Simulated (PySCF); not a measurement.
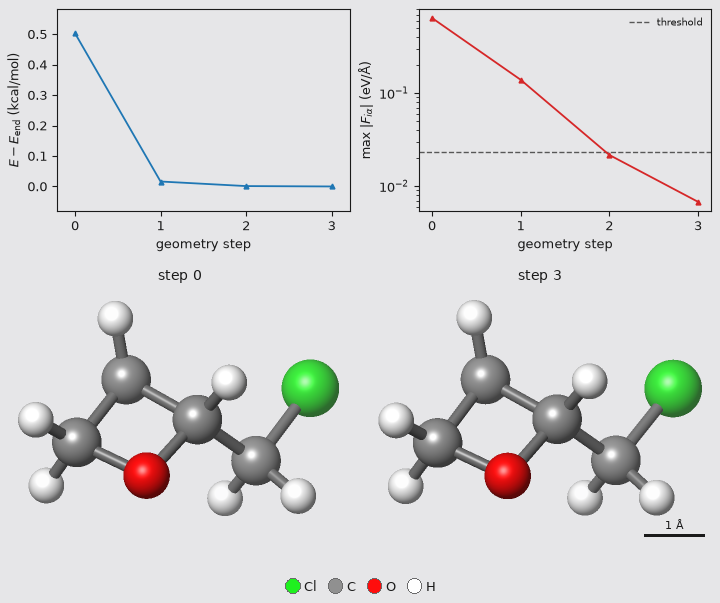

First and last geometry of a relaxation of C4H7ClO, with the history of the run. Style: ball-and-stick. Shown at a tilt.

The start comes from GFN2-xTB.

These are results of PBE0-D3(BJ)/def2-SVP geometry optimisation, gas phase in PySCF, not measurements. 

Question: Did the run converge, and what did it change?

Answer: It converged. The energy falls by 0.50 kcal/mol in 3 geometry steps. The largest force component goes from 0.64 to 0.0068 eV/Å. The Cl atom moves most after the best rigid fit: 0.055 Å. Largest moves by element: Cl 0.055 Å, H 0.041 Å, O 0.022 Å, C 0.018 Å. Near-neighbour distances that change, for instance: C–H 1.093 → 1.104 Å, C–C 1.520 → 1.511 Å, C–Cl 1.777 → 1.784 Å.

Time and hardware: the PBE0-D3(BJ)/def2-SVP geometry optimisation behind this (13 atoms in its input) took 33 s of wall time on one thread (processor not recorded).
